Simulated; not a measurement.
```xyz
19

C     2.1030   -1.5747   -0.1412
C     1.8985   -0.0490   -0.1269
N     0.9094    0.4989   -1.0624
C    -0.4719    0.0723   -0.8190
C    -1.4316    0.7836   -1.7843
Si   -3.2692    0.4227   -1.4661
H     2.4211   -1.9212   -1.1416
H     2.8853   -1.8728    0.5791
H     1.1803   -2.1175    0.1263
H     1.6018    0.2763    0.8888
H     2.8623    0.4500   -0.3409
H     1.1724    0.2303   -2.0199
H    -0.6295   -1.0300   -0.8908
H    -0.7164    0.3499    0.2248
H    -1.2600    1.8742   -1.7241
H    -1.2022    0.4916   -2.8281
H    -3.6632    0.8414   -0.0774
H    -3.5709   -1.0432   -1.6077
H    -4.1314    1.1682   -2.4448
```

Computed with an electronic-structure code, RKS PBE/6-31G*.

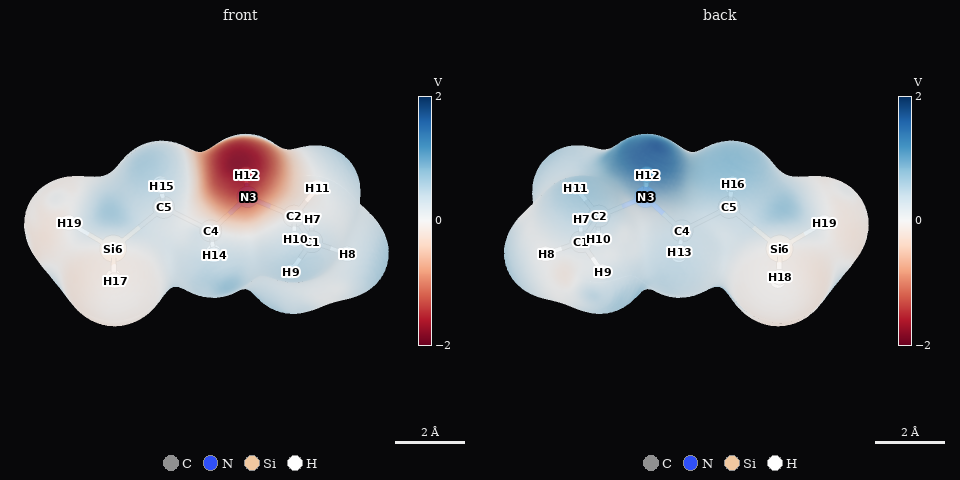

C4H13NSi (SMILES CCNCC[SiH3]). The molecular electrostatic potential painted on the density surface at 0.002 e/bohr³, seen from the front and from behind; the colour scale runs from red (negative) to blue (positive).

Which sites attract a positive test charge, and which a negative one?

A positive charge is drawn to the negative regions and a negative charge to the positive ones. The most negative region (about −1.7 V, or −39 kcal/mol for a unit charge) lies over N3, the most positive (about +1.4 V, or +32 kcal/mol for a unit charge) over H12. N3 is a likely acceptor of a hydrogen bond.

The PBE/6-31G* relaxation behind this (19 atoms in its input) took 25 s of wall time on 2 threads of Intel Xeon Platinum 8488C (Sapphire Rapids), with a peak memory of 0.22 GiB. Command: `dft run input.yaml --threads 2 --pin off --max-ram 3072MiB --backend cpu --events-out ev --progress --plain --runs-dir out`. The host was shared with other jobs. The program was a development build.
